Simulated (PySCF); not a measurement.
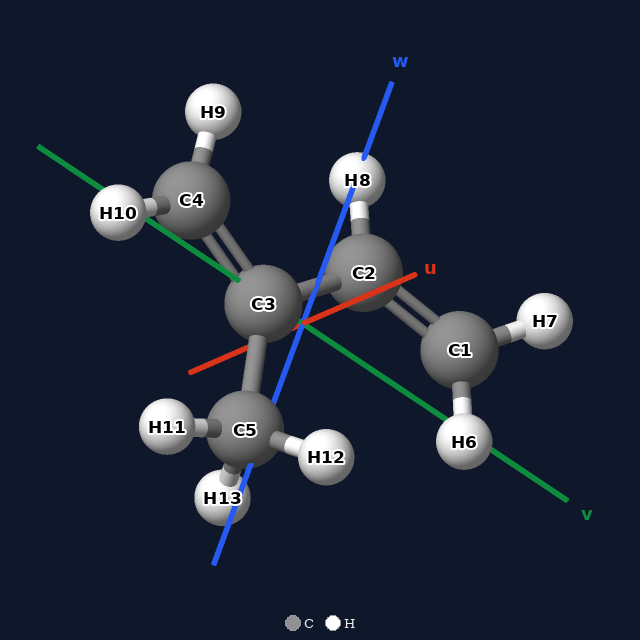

The lines u, v and w are the principal axes of the static dipole polarisability. Geometry: a frame of a GFN2-xTB molecular-dynamics simulation, not a minimum. Computed with PBE0/def2-SVPD (PySCF 2.14.0).

### Along which axis is the molecule most polarisable, and along which least?

Most along v (close to the long direction C1···C4), least along u.

### Give the three principal values.

u 43.9, v 94.8, w 59.5 bohr³; mean 66.1, anisotropy 45.2 bohr³.

Time and hardware: the TDDFT PBE0/def2-SVPD run behind this (13 atoms in its input) needed 25 s of wall time on one thread of Arm Neoverse N1, with a peak memory of 0.72 GiB. The host was shared, so the time is rough.
